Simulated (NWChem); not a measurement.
Coordinates of C₃H₆O, SMILES CC(C)=O (Å):

```xyz
10

C      1.2957    -0.0014    -0.6114
C      0.0000     0.0000     0.1935
C     -1.2957     0.0014    -0.6114
O      0.0000     0.0000     1.4148
H      1.3078    -0.8333    -1.3476
H      1.3821     0.9398    -1.1969
H      2.1616    -0.0887     0.0712
H     -1.3821    -0.9398    -1.1969
H     -2.1616     0.0887     0.0712
H     -1.3078     0.8333    -1.3476
```

Unscaled harmonic wavenumbers and double-harmonic intensities, BP86/def2-SVP, NWChem 7.3.0, at a geometry relaxed at this level, isolated molecule. Modes within 2 cm⁻¹ of each other count as one line, with their intensities summed. Lorentzian lines of 16 cm⁻¹ full width. Close modes add up in the curve.

Predict the infrared spectrum.

The most intense lines lie at 1768.6 cm⁻¹ (157.9 km/mol), 1317.5 cm⁻¹ (83.9 km/mol) and 1185.4 cm⁻¹ (63.8 km/mol). It has no imaginary mode, so it is a minimum at this level, though its softest mode (39.9 cm⁻¹) is uncertain.

```tsv
cm⁻¹	km/mol
39.9	0.0
127.3	0.5
369.6	1.1
472.1	0.0
519.9	12.2
769.4	1.9
828.2	0.0
842.8	8.0
1030.8	0.0
1059.8	4.5
1185.4	63.8
1305.7	20.4
1317.5	83.9
1378.2	1.0
1387.8	13.6
1391.5	8.6
1411.3	21.1
1768.6	157.9
2955.2	1.5
2961.0	4.2
3033.3	0.3
3038.8	11.7
3092.6 (×2)	11.6
```

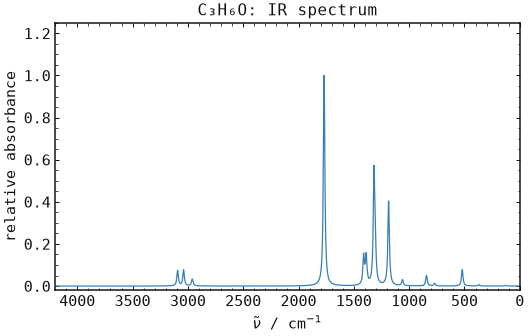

Known limits of this run: double-zeta basis.

The NWChem run behind this (10 atoms in its input) took 2.8 min of wall time on one thread of Intel Xeon 6975P-C (Granite Rapids). Launch command: `nwchem m1.nw > m1.out`. The host was shared with other jobs, which can slow a run.
